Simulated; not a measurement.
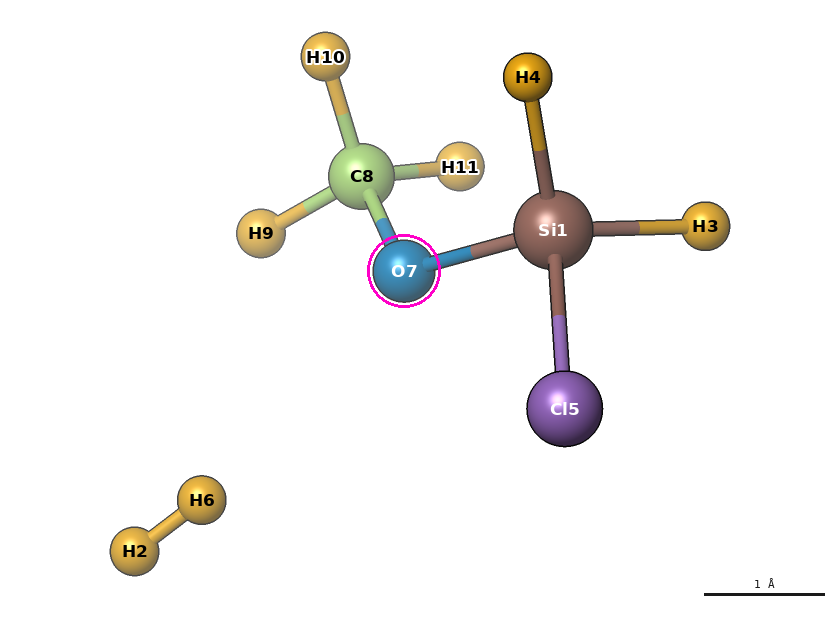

Orthographic view. Distant atoms are faded towards the background colour. The geometry was computed by an optimisation with PBE0-D4/def2-TZVP.

### Name the neighbours of the circled atom.

The circled atom is O7; it is bonded to Si1, C8.

### Of O7 and C8, which is nearer the viewer?

O7; the bond to C8 points away from the viewer, so it looks shorter than its 1.41 Å.

### Which atom is nearest the viewer?

Cl5, 2.4 Å in front of the mean position.

Run time: the PBE0-D4/def2-TZVP run behind this (11 atoms in its input) took 3.2 min of wall time on 4 threads of Arm Neoverse V1. The host was shared with other jobs. The program was a development build.
